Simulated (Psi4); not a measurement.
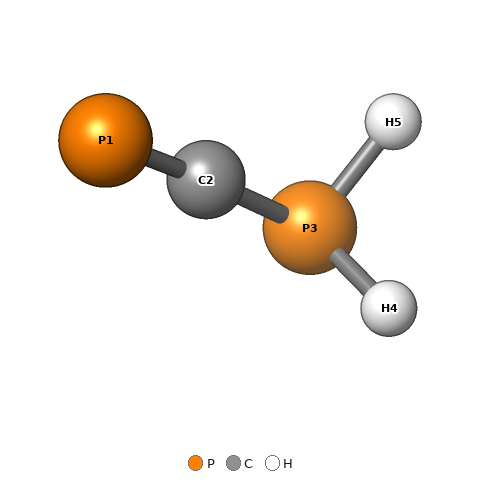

Geometry used (CH₂P₂, SMILES P#CP).

Unscaled harmonic wavenumbers and double-harmonic intensities, M06-2X/pcseg-1 in Psi4 1.11, at a geometry relaxed at this level, isolated molecule. Lorentzian lines of 30 cm⁻¹ full width. Close modes add up in the curve.

### Which lines are the most intense, and is the structure a minimum?

The most intense lines lie at 2452.9 cm⁻¹ (51.6 km/mol), 2467.8 cm⁻¹ (47.0 km/mol) and 1106.1 cm⁻¹ (46.9 km/mol). It has no imaginary mode, so it is a minimum.

```csv
cm⁻¹,km/mol
249.0,8.8
283.4,13.0
522.5,7.3
822.6,38.6
856.7,28.1
1106.1,46.9
1526.6,2.9
2452.9,51.6
2467.8,47.0
```

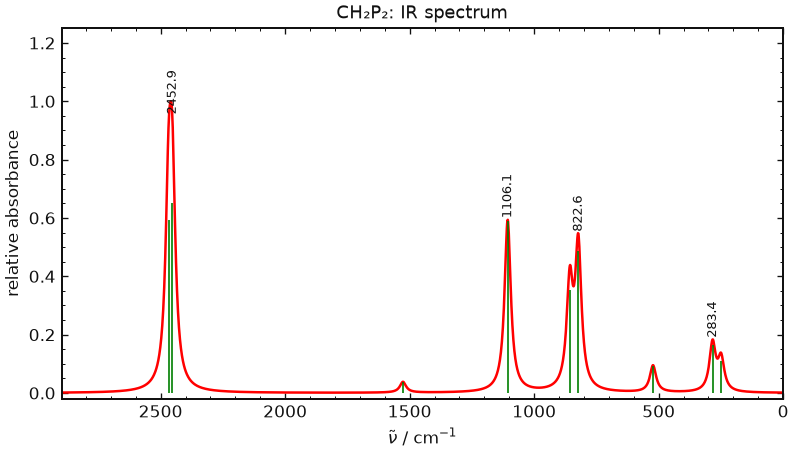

Note: double-zeta basis.

Time and hardware: the Psi4 run behind this (5 atoms in its input) took 99 s of wall time on one thread of Intel Xeon 6975P-C (Granite Rapids). The command was `psi4 -n 1 input.inp input.out`. The host was shared with other jobs, which can slow a run.
